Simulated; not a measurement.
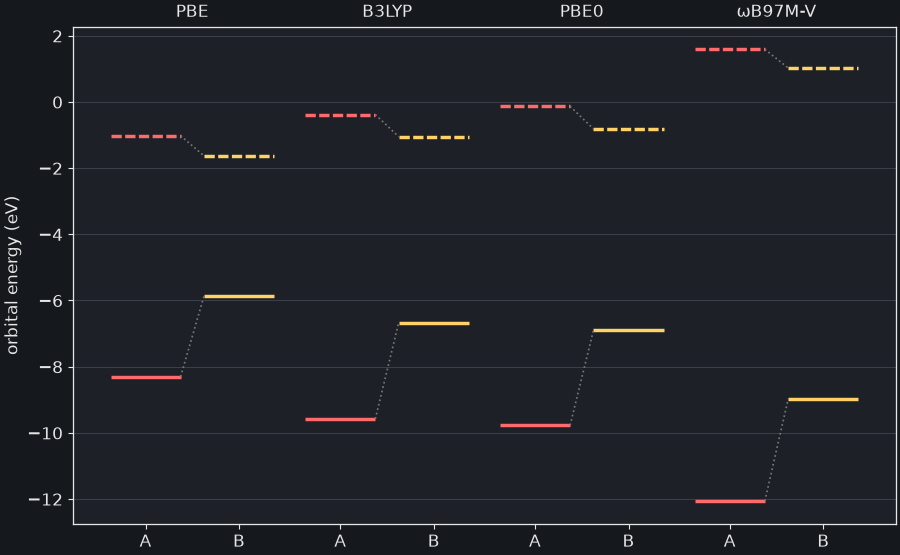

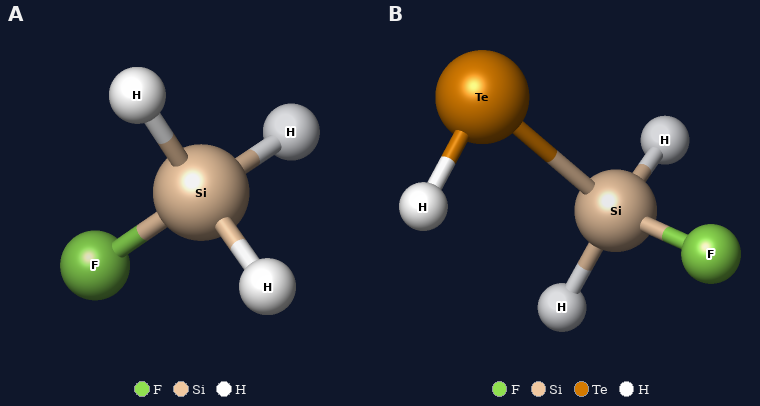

One change: A, SiH₃F (SMILES F[SiH3]), becomes B, SiH₃TeF (SMILES F[SiH2][TeH]). H on Si is replaced by TeH. HOMO (solid) and LUMO (dashed) computed in def2-TZVPP at PBE0-D4/def2-TZVP geometries, both minima by their frequencies, gas phase. Empty levels above zero depend strongly on the basis.

What does the change do to HOMO and LUMO?

Answer. PBE: the HOMO rises by 2.43 eV, the LUMO falls by 0.61 eV, and the separation goes from 7.28 to 4.24 eV. B3LYP: the HOMO rises by 2.91 eV, the LUMO falls by 0.67 eV, and the separation goes from 9.19 to 5.61 eV. PBE0: the HOMO rises by 2.87 eV, the LUMO falls by 0.68 eV, and the separation goes from 9.64 to 6.08 eV. ωB97M-V: the HOMO rises by 3.09 eV, the LUMO falls by 0.57 eV, and the separation goes from 13.65 to 10.00 eV.

Do the functionals agree on the effect?

Answer. They agree on the direction for both levels; the HOMO shift lies between 2.43 and 3.09 eV and the LUMO shift between −0.68 and −0.57 eV, while the separations themselves differ by up to 6.4 eV between functionals.

Note: core potentials past krypton; spin-orbit coupling is left out, and with Te it can shift these values.
